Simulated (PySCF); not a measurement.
# C6H9NOSi: what the fields show

```yaml
atoms:
  - { symbol: C, position_ang: [2.1159, 0.0414, 1.6970] }
  - { symbol: C, position_ang: [1.5498, -0.0569, 0.6467] }
  - { symbol: C, position_ang: [0.8538, -0.1186, -0.6243] }
  - { symbol: C, position_ang: [0.7708, 1.3341, -1.0920] }
  - { symbol: O, position_ang: [1.6259, 1.9148, -1.7115] }
  - { symbol: N, position_ang: [-0.3960, 1.9023, -0.6742] }
  - { symbol: Si, position_ang: [-1.5608, 0.8528, 0.0778] }
  - { symbol: C, position_ang: [-0.5728, -0.6779, -0.4799] }
  - { symbol: C, position_ang: [-0.6407, -1.9149, 0.4055] }
  - { symbol: H, position_ang: [2.6264, 0.1046, 2.6111] }
  - { symbol: H, position_ang: [1.4600, -0.6968, -1.3293] }
  - { symbol: H, position_ang: [-0.4945, 2.8850, -0.8780] }
  - { symbol: H, position_ang: [-2.8552, 1.0125, -0.5794] }
  - { symbol: H, position_ang: [-1.6084, 1.0680, 1.5227] }
  - { symbol: H, position_ang: [-0.9078, -0.9634, -1.4838] }
  - { symbol: H, position_ang: [-0.0026, -2.7063, 0.0138] }
  - { symbol: H, position_ang: [-1.6613, -2.2895, 0.4505] }
  - { symbol: H, position_ang: [-0.3113, -1.6849, 1.4157] }
```

Geometry: GFN2-xTB.

Computed with PySCF 2.14.0, PBE0/pcSseg-1, SCF density, gas phase, non-relativistic.

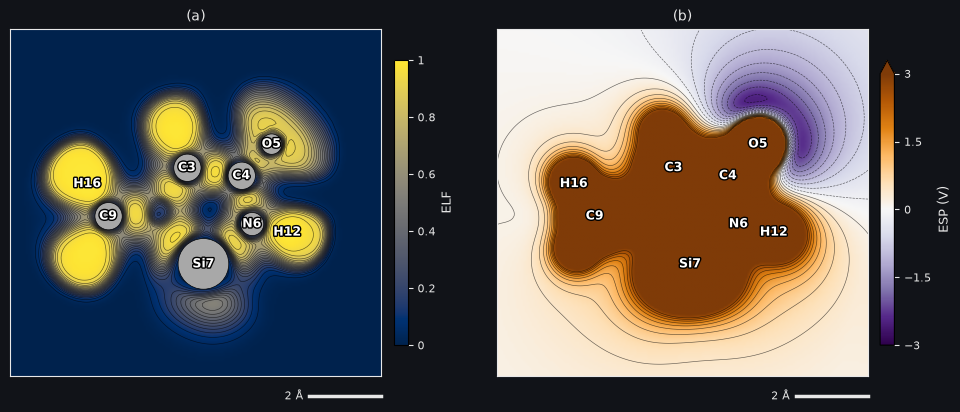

Figure 1. (a) ELF; (b) molecular electrostatic potential on the plane of atoms C4, N6 and Si7. Grey discs cover the atomic cores in the ELF map.

### What do the fields say about this system?

Atoms in the plane: C, O, N, Si and H.
C–O (1.21 Å): the ELF peaks at about 0.85 between the atoms; a short, multiple covalent bond.
C–N (1.36 Å): the ELF peaks at about 0.90 between the atoms (a covalent bond).
Si–N (1.74 Å): the ELF peaks at about 0.90 between the atoms (a polar covalent bond).
N–H (1.01 Å): the ELF climbs to about 1 towards the hydrogen, as it does in any bond to H: an ordinary covalent bond to hydrogen.
The ELF also peaks beside O5, away from the bonds: lone-pair regions.
In this plane, outside the dense part of the molecule, the potential is most negative (−2.5 V) near O5.

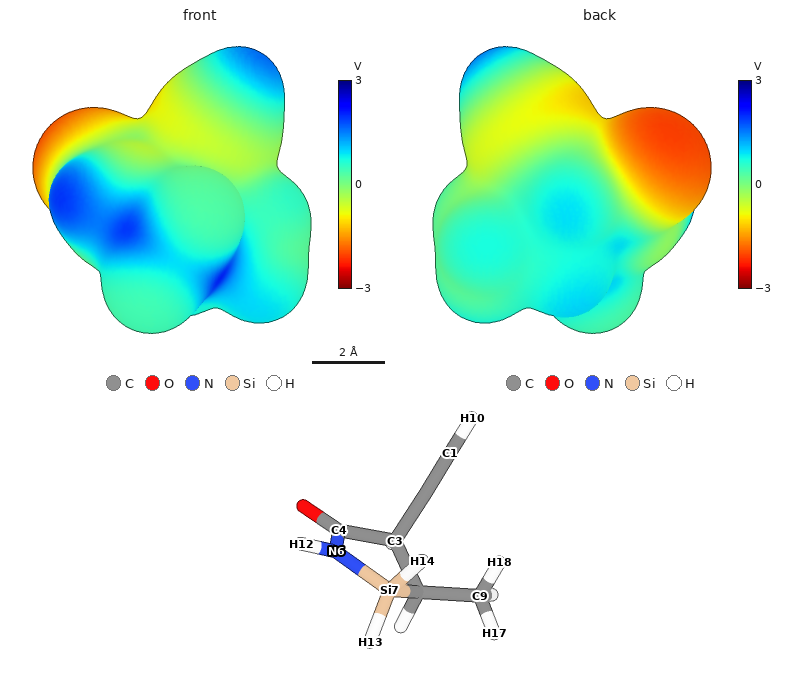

Figure 2. The molecular electrostatic potential painted on the density surface at 0.002 e/bohr³, seen from the front and from behind; the colour scale runs from red (negative) to blue (positive). The bare structure is drawn below in the same view.

### Describe the electrostatic potential map.

The most negative region (about −2.0 V) lies over O5, the most positive (about +1.9 V) over Si7 and H12. O5 is a likely acceptor of a hydrogen bond.

### How polar is the molecule by this calculation?

Its dipole moment is 3.82 D.

Cost: the PBE0/pcSseg-1 NMR shielding run behind this (18 atoms in its input) needed 53 s (wall time) on one thread of Arm Neoverse V1, with a peak memory of 0.91 GiB. The host was shared with other jobs, which can slow a run.
